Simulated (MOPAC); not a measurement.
# A workflow on C3H7BSe (SMILES CB1CC[Se]1)

Aim: a structure relaxation (singlet C3H7BSe, PM3), then vibrational wavenumbers (singlet C3H7BSe, PM3), then energy and one-electron properties (singlet C3H7BSe, PM3), then a single-point energy (doublet C3H7BSe−, PM3), then a geometry optimisation (doublet C3H7BSe−, PM3) of C3H7BSe. 

Program for the calculation: MOPAC 23.2.5.

9 further runs of the same task are left out: 2 that didn't finish, 7 set aside as unsound or not needed.

## Step 1: The structure to begin with

C3H7BSe has 12 atoms, charge 0, and is taken as a singlet. SMILES: `CB1CC[Se]1`. All atoms were displaced at random from a relaxed shape. The run starts from this shape.

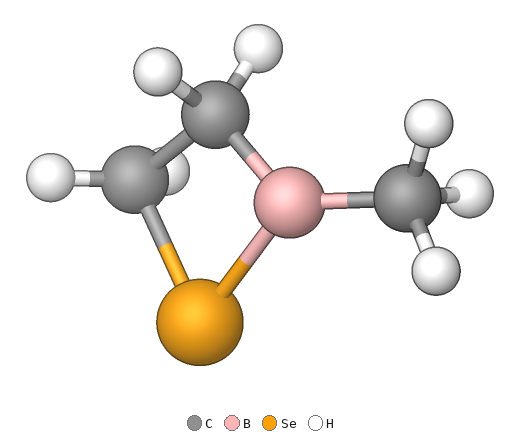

The structure, seen from a chosen angle (carbon grey, boron pink, selenium orange, hydrogen white).

## Step 2: A structure relaxation at PM3 (run 1)

The input, job.mop:

```
PM3 SINGLET BFGS CYCLES=300 GNORM=0.01 THREADS=1 AUX(PRECISION=6)
PM3 optimise

C     -1.547779     1.185800     0.275308
B     -0.285504     0.577038    -0.248298
C      0.797324    -0.311453     0.454142
C      1.334130    -1.277364    -0.630283
Se     0.128877    -0.456721    -2.000392
H     -1.406901     1.817083     1.232783
H     -2.361301     0.409159     0.551532
H     -2.059789     1.946054    -0.434639
H      0.489811    -0.798015     1.371674
H      1.731386     0.347855     0.737200
H      0.865185    -2.280187    -0.435545
H      2.334630    -1.169612    -0.931824
```

Launch:

```console
$ mopac job.mop
```

job.out:

```text
MOPAC v23.2.5
PM3 CALCULATION RESULTS
[...]
 *  GNORM      - EXIT WHEN GRADIENT NORM DROPS BELOW 0.010
[...]
           Empirical Formula: C3 H7 B Se  =    12 atoms
      MOLECULAR POINT GROUP   :   C1
[...]
 CYCLE:     1 TIME:   0.004 TIME LEFT:  2.00D  GRAD.:    96.028 HEAT: -8.644256
[...]
 CYCLE:   208 TIME:   0.004 TIME LEFT:  2.00D  GRAD.:     0.073 HEAT: -16.82149
[...]
     SCF FIELD WAS ACHIEVED
[...]
          FINAL HEAT OF FORMATION =        -16.82149 KCAL/MOL =     -70.38112 KJ/MOL
          COSMO AREA              =        129.77 SQUARE ANGSTROMS
          COSMO VOLUME            =        120.00 CUBIC ANGSTROMS
          GRADIENT NORM           =          0.07284          =       0.02103 PER ATOM
          IONIZATION POTENTIAL    =          9.738057 EV
          HOMO LUMO ENERGIES (EV) =         -9.738 -0.496
          NO. OF FILLED LEVELS    =         14
          MOLECULAR WEIGHT        =        132.8583         POINT GROUP:  C1
[...]
              NET ATOMIC CHARGES AND DIPOLE CONTRIBUTIONS
  ATOM NO.   TYPE          CHARGE      No. of ELECS.   s-Pop       p-Pop
    1          C          -0.159042        4.1590     1.09616     3.06288
    2          B          -0.189297        3.1893     1.02269     2.16661
    3          C          -0.185412        4.1854     1.13930     3.04611
    4          C          -0.092630        4.0926     1.17660     2.91603
    5         Se           0.001398        5.9986     1.85172     4.14688
    6          H           0.073131        0.9269     0.92687
    7          H           0.097199        0.9028     0.90280
    8          H           0.085797        0.9142     0.91420
    9          H           0.099173        0.9008     0.90083
   10          H           0.100510        0.8995     0.89949
   11          H           0.084426        0.9156     0.91557
   12          H           0.084749        0.9153     0.91525
 DIPOLE           X         Y         Z       TOTAL
 POINT-CHG.     0.422    -0.165     0.739     0.866
 HYBRID         0.204     0.286     1.317     1.363
 SUM            0.626     0.121     2.055     2.152
[...]
 * JOB ENDED NORMALLY *
[...]
```

Run time: 0.85 s. Hardware: 1 thread of Arm Neoverse N1, shared host.

The path in brief:

| step | energy from the first frame kept (eV) | largest force (eV/Å) |
| --- | --- | --- |
| 0 | 0.0000 | 2.7373 |
| 9 | -0.3234 | 0.1615 |
| 18 | -0.3470 | 0.1299 |
| 27 | -0.3541 | 0.0358 |
| 36 | -0.3545 | 0.0025 |
| 45 | -0.3545 | 0.0012 |
| 54 | -0.3545 | 0.0083 |
| 63 | -0.3546 | 0.0029 |
| 72 | -0.3546 | 0.0016 |
| 81 | -0.3546 | 0.0005 |
| 90 | -0.3546 | 0.0005 |
| 99 | -0.3546 | 0.0011 |
| 108 | -0.3546 | 0.0011 |
| 117 | -0.3546 | 0.0010 |
| 126 | -0.3546 | 0.0009 |
| 135 | -0.3546 | 0.0008 |
| 144 | -0.3546 | 0.0006 |
| 153 | -0.3546 | 0.0011 |
| 162 | -0.3546 | 0.0014 |
| 171 | -0.3546 | 0.0016 |
| 180 | -0.3546 | 0.0019 |
| 189 | -0.3546 | 0.0018 |
| 198 | -0.3546 | 0.0016 |
| 207 | -0.3546 | 0.0016 |

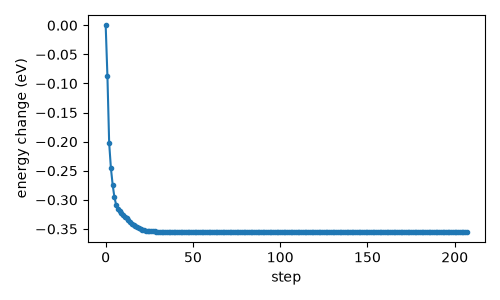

Energy along the run.

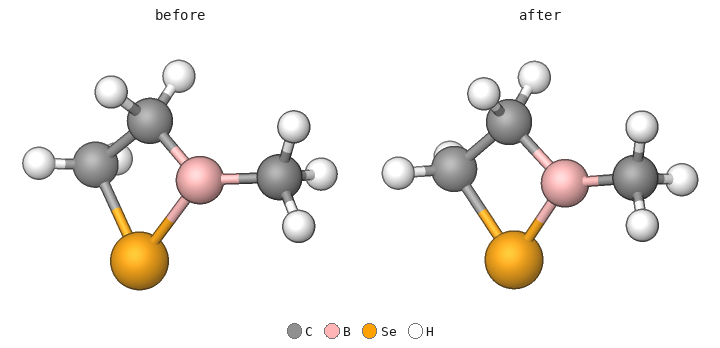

Before and after, at one scale.

After the run. Bond lengths: C1–B2 1.489 Å, B2–C3 1.549 Å, C3–C4 1.516 Å, B2–Se5 1.853 Å, C4–Se5 1.993 Å, C1–H6 1.098 Å, C1–H7 1.103 Å, C1–H8 1.099 Å, C3–H9 1.106 Å, C3–H10 1.106 Å, C4–H11 1.094 Å, C4–H12 1.094 Å. Some angles: C1–B2–C3 130.1°, C1–B2–Se5 134.7°, C3–B2–Se5 95.1°, B2–C3–C4 99.4°, C3–C4–Se5 90.7°, B2–Se5–C4 74.8°, B2–C1–H6 115.4°, B2–C1–H7 107.6°, B2–C1–H8 111.6°, B2–C3–H9 113.1°.

## Step 3: The harmonic vibrations at PM3 (run 2)

The input, run.mop:

```
PM3 SINGLET FORCE THERMO AUX(PRECISION=9) THREADS=1
frequencies of C3H7BSe

C     -1.497409 1     1.231133 1     0.292811 1
B     -0.453035 1     0.306739 1    -0.227330 1
C      0.784402 1    -0.300762 1     0.479164 1
C      1.330948 1    -1.141721 1    -0.658074 1
Se    -0.148604 1    -0.536660 1    -1.848845 1
H     -1.232409 1     1.771373 1     1.210718 1
H     -2.395313 1     0.629801 1     0.515385 1
H     -1.789547 1     1.976151 1    -0.460640 1
H      0.525326 1    -0.894655 1     1.375181 1
H      1.497004 1     0.467539 1     0.832902 1
H      1.314004 1    -2.225340 1    -0.506760 1
H      2.311183 1    -0.848347 1    -1.046023 1
```

Launch:

```console
$ mopac run.mop
```

run.out:

```text
MOPAC v23.2.5
PM3 CALCULATION RESULTS
[...]
           Empirical Formula: C3 H7 B Se  =    12 atoms
      MOLECULAR POINT GROUP   :   C1
[...]
 DIPOLE           X         Y         Z       TOTAL
 POINT-CHG.     0.140     0.848     0.111     0.866
 HYBRID        -0.494     1.269     0.044     1.363
 SUM           -0.354     2.117     0.155     2.152
          GRADIENT NORM =   0.03397
[...]
          ZERO POINT ENERGY      59.297 KCAL/MOL
[...]
 FREQUENCY            70.40         C  1 -- H  7         +34.1% (863.1%)      0.0%
[...]
 FREQUENCY           133.18         C  3 -- C  4         +19.7% (529.0%)      0.0%
[...]
 FREQUENCY          3076.97         C  1 -- H  8         +48.5% ( 71.7%)     96.7%
[...]
 FREQUENCY          3093.80         C  4 -- H 12         +48.5% ( 72.3%)     96.9%
[...]
 FREQUENCY          3140.36         C  4 -- H 11         +49.4% ( 69.7%)     97.0%
[...]
 FREQUENCY          3166.57         C  1 -- H  6         +46.7% ( 65.9%)     98.5%
[...]
   TEMP. (K)   PARTITION FUNCTION   H.O.F.    ENTHALPY  HEAT CAPACITY ENTROPY
                                   KCAL/MOL   CAL/MOLE    CAL/K/MOL  CAL/K/MOL
 298.00  VIB.     0.2035D+02                  2241.4733    16.3652    13.5090
         ROT.     0.1631D+06                   888.2803     2.9808    26.8309
         INT.     0.3317D+07                  3129.7536    19.3461    40.3398
         TRA.     0.1480D+28                  1480.4672     4.9680    40.5627
         TOT.                      -16.821    4610.2208    24.3141    80.9025
 200.00  VIB.     0.6085D+01                   948.0239    10.1081     8.3287
         ROT.     0.8965D+05                   596.1613     2.9808    25.6422
[...]
           FORCE CONSTANT IN CARTESIAN COORDINATES (Millidynes/A)
    ATOM   CHEMICAL       X               Y               Z
   NUMBER   SYMBOL  FORCE CONSTANT  FORCE CONSTANT  FORCE CONSTANT
      1       C        7.720977        7.683744        7.127787
      2       B        7.476174        3.596326        1.796839
      3       C        6.752585        8.141878        7.372653
      4       C        8.691443        4.423401        8.150784
      5      Se        2.132080        3.973597        0.333398
      6       H        1.385442        4.217170        1.008124
      7       H        0.840835        0.774091        4.655119
      8       H        1.116042        3.126621        2.255097
      9       H        0.650518        2.184852        3.450925
     10       H        0.633189        2.046092        3.599142
[...]
 * JOB ENDED NORMALLY *
[...]
```

It took 0.27 s on 1 thread of Arm Neoverse N1, shared host.

## Step 4: The charge distribution at PM3 (run 3)

The input, input.mop:

```
PM3 1SCF DISP DENSITY LOCALIZE AUX(PRECISION=9) THREADS=1
C3H7BSe charge 0
CB1CC[Se]1
C -1.497409 1 1.231133 1 0.292811 1
B -0.453035 1 0.306739 1 -0.227330 1
C 0.784402 1 -0.300762 1 0.479164 1
C 1.330948 1 -1.141721 1 -0.658074 1
Se -0.148604 1 -0.536660 1 -1.848845 1
H -1.232409 1 1.771373 1 1.210718 1
H -2.395313 1 0.629801 1 0.515385 1
H -1.789547 1 1.976151 1 -0.460640 1
H 0.525326 1 -0.894655 1 1.375181 1
H 1.497004 1 0.467539 1 0.832902 1
H 1.314004 1 -2.225340 1 -0.506760 1
H 2.311183 1 -0.848347 1 -1.046023 1
```

Launch:

```console
$ mopac input.mop
```

input.out:

```text
MOPAC v23.2.5
PM3 CALCULATION RESULTS
[...]
           Empirical Formula: C3 H7 B Se  =    12 atoms
      MOLECULAR POINT GROUP   :   C1
[...]
     SCF FIELD WAS ACHIEVED
[...]
                              SUM =        -16.82150 KCAL/MOL = FINAL HEAT OF FORMATION
          TOTAL ENERGY            =       -755.01613 EV
          ELECTRONIC ENERGY       =      -2652.02037 EV
          CORE-CORE REPULSION     =       1897.00423 EV
          COSMO AREA              =        129.77 SQUARE ANGSTROMS
          COSMO VOLUME            =        120.00 CUBIC ANGSTROMS
          IONIZATION POTENTIAL    =          9.738101 EV
          HOMO LUMO ENERGIES (EV) =         -9.738 -0.496
          NO. OF FILLED LEVELS    =         14
          MOLECULAR WEIGHT        =        132.8583         POINT GROUP:  C1
[...]
              NET ATOMIC CHARGES AND DIPOLE CONTRIBUTIONS
  ATOM NO.   TYPE          CHARGE      No. of ELECS.   s-Pop       p-Pop
    1          C          -0.158900        4.1589     1.09614     3.06276
    2          B          -0.189541        3.1895     1.02262     2.16692
    3          C          -0.185298        4.1853     1.13928     3.04602
    4          C          -0.092713        4.0927     1.17661     2.91611
    5         Se           0.001529        5.9985     1.85174     4.14673
    6          H           0.073106        0.9269     0.92689
    7          H           0.097183        0.9028     0.90282
    8          H           0.085776        0.9142     0.91422
    9          H           0.099154        0.9008     0.90085
   10          H           0.100491        0.8995     0.89951
   11          H           0.084446        0.9156     0.91555
   12          H           0.084768        0.9152     0.91523
 DIPOLE           X         Y         Z       TOTAL
 POINT-CHG.     0.422    -0.165     0.738     0.866
 HYBRID         0.204     0.286     1.317     1.363
 SUM            0.626     0.121     2.055     2.152
[...]
 * JOB ENDED NORMALLY *
[...]
```

It took 0.04 s on 1 thread of Arm Neoverse N1, shared host.

Atomic charges (e):

| atom | program's own |
| --- | --- |
| C1 | -0.159 |
| B2 | -0.190 |
| C3 | -0.185 |
| C4 | -0.093 |
| Se5 | +0.002 |
| H6 | +0.073 |
| H7 | +0.097 |
| H8 | +0.086 |
| H9 | +0.099 |
| H10 | +0.100 |
| H11 | +0.084 |
| H12 | +0.085 |

## Step 5: The doublet anion: the energy at PM3 (run 4)

The input, mol.mop:

```
PM3 UHF 1SCF DOUBLET CHARGE=-1 DISP AUX(PRECISION=9) THREADS=1
energy of C3H7BSe

C -1.497409 1 1.231133 1 0.292811 1
B -0.453035 1 0.306739 1 -0.227330 1
C 0.784402 1 -0.300762 1 0.479164 1
C 1.330948 1 -1.141721 1 -0.658074 1
Se -0.148604 1 -0.536660 1 -1.848845 1
H -1.232409 1 1.771373 1 1.210718 1
H -2.395313 1 0.629801 1 0.515385 1
H -1.789547 1 1.976151 1 -0.460640 1
H 0.525326 1 -0.894655 1 1.375181 1
H 1.497004 1 0.467539 1 0.832902 1
H 1.314004 1 -2.225340 1 -0.506760 1
H 2.311183 1 -0.848347 1 -1.046023 1
```

Launch:

```console
$ mopac mol.mop
```

mol.out:

```text
MOPAC v23.2.5
PM3 CALCULATION RESULTS
[...]
           Empirical Formula: C3 H7 B Se  =    12 atoms
      MOLECULAR POINT GROUP   :   C1
[...]
     SCF FIELD WAS ACHIEVED
[...]
                              SUM =        -41.05905 KCAL/MOL = FINAL HEAT OF FORMATION
          TOTAL ENERGY            =       -756.06717 EV
          ELECTRONIC ENERGY       =      -2653.07141 EV
          CORE-CORE REPULSION     =       1897.00423 EV
          COSMO AREA              =        129.77 SQUARE ANGSTROMS
          COSMO VOLUME            =        120.00 CUBIC ANGSTROMS
          IONIZATION POTENTIAL    =          1.570607 EV
          ALPHA SOMO LUMO (EV)    =         -1.571  5.800
          BETA  SOMO LUMO (EV)    =         -3.541  5.562
          NO. OF ALPHA ELECTRONS  =         15
          NO. OF BETA  ELECTRONS  =         14
          MOLECULAR WEIGHT        =        132.8583         POINT GROUP:  C1
[...]
              NET ATOMIC CHARGES AND DIPOLE CONTRIBUTIONS
  ATOM NO.   TYPE          CHARGE      No. of ELECS.   s-Pop       p-Pop
    1          C          -0.178929        4.1789     1.10575     3.07318
    2          B          -0.177650        3.1776     0.98905     2.18860
    3          C          -0.108000        4.1080     1.12512     2.98288
    4          C          -0.438436        4.4384     1.22285     3.21558
    5         Se          -0.399339        6.3993     1.84243     4.55691
    6          H           0.028547        0.9715     0.97145
    7          H           0.058086        0.9419     0.94191
    8          H           0.050896        0.9491     0.94910
    9          H           0.032091        0.9679     0.96791
   10          H           0.033878        0.9661     0.96612
   11          H           0.049327        0.9507     0.95067
   12          H           0.049527        0.9505     0.95047
 DIPOLE           X         Y         Z       TOTAL
 POINT-CHG.    -1.665     0.909    -0.445     1.948
 HYBRID         0.280     0.422     1.821     1.890
 SUM           -1.385     1.331     1.375     2.363
[...]
                    (S**2)  =    0.790349
[...]
 * JOB ENDED NORMALLY *
[...]
```

Run time: 0.04 s. Hardware: 1 thread of Arm Neoverse N1, shared host.

## Step 6: The doublet anion: a geometry optimisation at PM3 (run 5)

The input, calc.mop:

```
PM3 DOUBLET UHF GNORM=0.01 CYCLES=200 CHARGE=-1 THREADS=1 AUX(PRECISION=6)
C3H7BSe, PM3

C     -1.497409 1     1.231133 1     0.292811 1
B     -0.453035 1     0.306739 1    -0.227330 1
C      0.784402 1    -0.300762 1     0.479164 1
C      1.330948 1    -1.141721 1    -0.658074 1
Se    -0.148604 1    -0.536660 1    -1.848845 1
H     -1.232409 1     1.771373 1     1.210718 1
H     -2.395313 1     0.629801 1     0.515385 1
H     -1.789547 1     1.976151 1    -0.460640 1
H      0.525326 1    -0.894655 1     1.375181 1
H      1.497004 1     0.467539 1     0.832902 1
H      1.314004 1    -2.225340 1    -0.506760 1
H      2.311183 1    -0.848347 1    -1.046023 1
```

Launch:

```console
$ mopac calc.mop
```

calc.out:

```text
MOPAC v23.2.5
PM3 CALCULATION RESULTS
[...]
 *  GNORM      - EXIT WHEN GRADIENT NORM DROPS BELOW 0.010
[...]
           Empirical Formula: C3 H7 B Se  =    12 atoms
      MOLECULAR POINT GROUP   :   C1
[...]
 CYCLE:     1 TIME:   0.008 TIME LEFT:  2.00D  GRAD.:    44.100 HEAT: -41.05905
[...]
 CYCLE:   105 TIME:   0.004 TIME LEFT:  2.00D  GRAD.:     0.038 HEAT: -42.25435
[...]
     SCF FIELD WAS ACHIEVED
[...]
          FINAL HEAT OF FORMATION =        -42.25435 KCAL/MOL =    -176.79218 KJ/MOL
          COSMO AREA              =        130.14 SQUARE ANGSTROMS
          COSMO VOLUME            =        120.35 CUBIC ANGSTROMS
          GRADIENT NORM           =          0.03833          =       0.01106 PER ATOM
          IONIZATION POTENTIAL    =          1.683749 EV
          ALPHA SOMO LUMO (EV)    =         -1.684  5.815
          BETA  SOMO LUMO (EV)    =         -3.741  5.609
          NO. OF ALPHA ELECTRONS  =         15
          NO. OF BETA  ELECTRONS  =         14
          MOLECULAR WEIGHT        =        132.8583         POINT GROUP:  C1
[...]
              NET ATOMIC CHARGES AND DIPOLE CONTRIBUTIONS
  ATOM NO.   TYPE          CHARGE      No. of ELECS.   s-Pop       p-Pop
    1          C          -0.172548        4.1725     1.10949     3.06305
    2          B          -0.201108        3.2011     0.98040     2.22071
    3          C          -0.117316        4.1173     1.12494     2.99238
    4          C          -0.402224        4.4022     1.22074     3.18149
    5         Se          -0.390147        6.3901     1.83851     4.55163
    6          H           0.026456        0.9735     0.97354
    7          H           0.051192        0.9488     0.94881
    8          H           0.043553        0.9564     0.95645
    9          H           0.032580        0.9674     0.96742
   10          H           0.034497        0.9655     0.96550
   11          H           0.047431        0.9526     0.95257
   12          H           0.047634        0.9524     0.95237
 DIPOLE           X         Y         Z       TOTAL
 POINT-CHG.    -1.397     0.670    -0.616     1.667
 HYBRID         0.219     0.467     1.886     1.955
 SUM           -1.178     1.137     1.271     2.072
[...]
                    (S**2)  =    0.782895
[...]
 * JOB ENDED NORMALLY *
[...]
```

It took 0.43 s on 1 thread of Arm Neoverse N1, shared host.

Steps, from the record of the run:

| step | energy from the first frame kept (eV) | largest force (eV/Å) |
| --- | --- | --- |
| 0 | 0.0000 | 1.5297 |
| 5 | -0.0474 | 0.2092 |
| 10 | -0.0511 | 0.0682 |
| 15 | -0.0514 | 0.0107 |
| 20 | -0.0514 | 0.0049 |
| 25 | -0.0515 | 0.0029 |
| 30 | -0.0515 | 0.0070 |
| 35 | -0.0515 | 0.0408 |
| 40 | -0.0516 | 0.0106 |
| 45 | -0.0516 | 0.0202 |
| 50 | -0.0516 | 0.0046 |
| 55 | -0.0516 | 0.0042 |
| 60 | -0.0516 | 0.0056 |
| 65 | -0.0517 | 0.0079 |
| 70 | -0.0518 | 0.0037 |
| 75 | -0.0518 | 0.0086 |
| 80 | -0.0518 | 0.0147 |
| 85 | -0.0518 | 0.0026 |
| 90 | -0.0517 | 0.0282 |
| 95 | -0.0518 | 0.0013 |
| 100 | -0.0518 | 0.0082 |
| 104 | -0.0518 | 0.0008 |

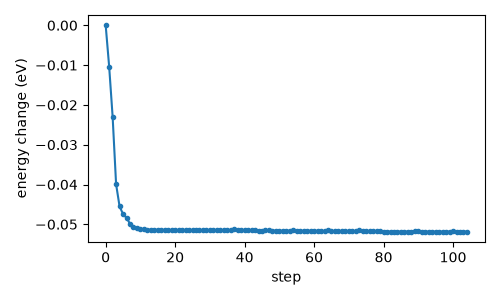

Energy along the run.

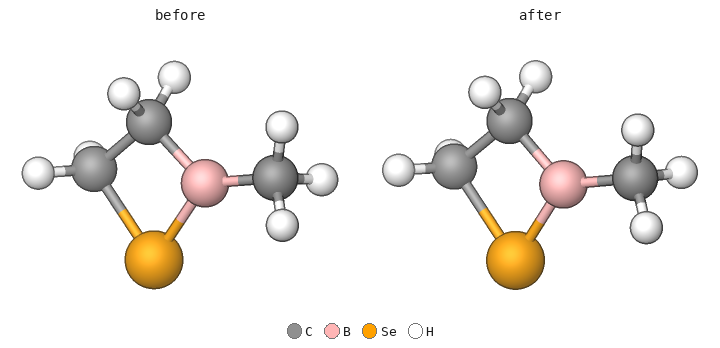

Before and after, at one scale.

After the run. Bond lengths: C1–B2 1.517 Å, B2–C3 1.552 Å, C3–C4 1.505 Å, B2–Se5 1.794 Å, C4–Se5 2.057 Å, C1–H6 1.098 Å, C1–H7 1.100 Å, C1–H8 1.097 Å, C3–H9 1.105 Å, C3–H10 1.105 Å, C4–H11 1.089 Å, C4–H12 1.089 Å. Some angles: C1–B2–C3 127.6°, C1–B2–Se5 133.7°, C3–B2–Se5 98.7°, B2–C3–C4 98.2°, C3–C4–Se5 89.7°, B2–Se5–C4 73.4°, B2–C1–H6 114.5°, B2–C1–H7 108.4°, B2–C1–H8 112.4°, B2–C3–H9 113.7°.

## Step 7: What came out

| quantity | value |
| --- | --- |
| run 1, PM3: dipole moment | 2.15 D |
| run 1, PM3: HOMO energy | -9.74 eV |
| run 1, PM3: LUMO energy | -0.50 eV |
| run 1, PM3: HOMO–LUMO gap | 9.24 eV |
| run 1, PM3: heat of formation | -16.8 kcal/mol |
| run 2, PM3: lowest harmonic wavenumber | 70 cm⁻¹ |
| run 2, PM3: highest harmonic wavenumber | 3167 cm⁻¹ |
| run 2, PM3: zero-point energy | 248.1 kJ/mol |
| run 3, PM3: total energy | -27.74633 Eh |
| doublet anion, run 4: total energy | -27.78496 Eh |
| doublet anion, run 4: HOMO energy (over α and β) | -1.57 eV |
| doublet anion, run 4: LUMO energy (over α and β) | 5.56 eV |
| doublet anion, run 4: heat of formation | -41.1 kcal/mol |
| doublet anion, run 4: ⟨S²⟩ | 0.790 |
| doublet anion, run 5: HOMO energy (over α and β) | -1.68 eV |
| doublet anion, run 5: LUMO energy (over α and β) | 5.61 eV |
| doublet anion, run 5: heat of formation | -42.3 kcal/mol |
| doublet anion, run 5: ⟨S²⟩ | 0.783 |
| vertical electron affinity (to the doublet anion) | 1.051 eV |
| adiabatic electron affinity (to the doublet anion, no zero-point term) | 1.103 eV |

In words: At fixed nuclei the extra electron is bound by 1.05 eV (24 kcal/mol). A minimal valence basis can't be trusted even for the sign of an electron affinity. The adiabatic electron affinity (to the doublet anion, no zero-point term) is 1.10 eV (25 kcal/mol). The optimisation (run 1, PM3) took 207 steps and changed the energy by -0.355 eV. All 30 modes (run 2, PM3) are real, so the shape is a minimum at this level. The optimisation (doublet anion, run 5) took 104 steps and changed the energy by -0.052 eV.
